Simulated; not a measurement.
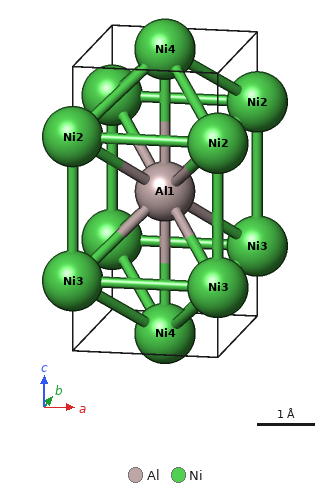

Figure 1. The structure as given in the input (ball-and-stick view of the cell of the calculation, seen slightly off an axis; atoms are numbered from 1 in the order of the input). An atom can appear more than once, as a periodic image.

## Run report: AlNi₃, single-point calculation

System: AlNi₃ (Pmmm, 4 atoms in the cell).
Method: DFT, PBEsol, plane waves, PAW.

The structure was made by a generator, so it may or may not be a known phase.

## Input file
```yaml
crystal:
  lattice:
    - [2.6159397522, 0.0, 0.0]
    - [0.0, 3.3985803684, 0.0]
    - [0.0, 0.0, 5.140070814]
  atoms:
    - { symbol: Al, position: [0.5, 0.5, 0.5], spin: 2.0 }
    - { symbol: Ni, position: [0.0, 0.0, 0.7535723443] }
    - { symbol: Ni, position: [0.0, 0.0, 0.2464276557] }
    - { symbol: Ni, position: [0.5, 0.5, 0.0] }
basis:
  ecutwfc: 420
kpoints:
  mp_grid: { grid: [18, 14, 10] }
hamiltonian:
  xc: pbesol
scf:
  occupations: { method: gaussian, width: 0.1 }
  max_iter: 80
output:
  forces: true
  eigenvalues: true
  stress: true
```

Launch command:
```bash
dft run input.yaml --threads 4 --pin off --max-ram 8192MiB --backend cpu --events-out ev --progress --plain --runs-dir out
```

## Log
```
Error: inconsistent input (magnetization.spin_polarized): false but per-atom `spin:`, `per_species`, `initial_magnetization`, `magnetic_field`, or `spin_locking` is set
```

## What the run reported

- outcome: refused by the program
- space group (tolerance 0.01 Å): Pmmm (47)
- hardware: 4 threads of AMD EPYC (Zen 3), 189 GiB of memory available, shared host

## Diagnosis

This input holds a deliberate fault: a moment without spin polarisation (`magnetization` and `crystal.atoms[0].spin`). The program refused the input: “inconsistent input (magnetization.spin_polarized): false but per-atom `spin:`, `per_species`, `initial_magnetization`, `magnetic_field`, or `spin_locking` is set”

Timing: the run behind this (4 atoms in its input) lasted 0.1 s of wall time on 4 threads of AMD EPYC (Zen 3). The machine was shared with other jobs. The program was a development build.
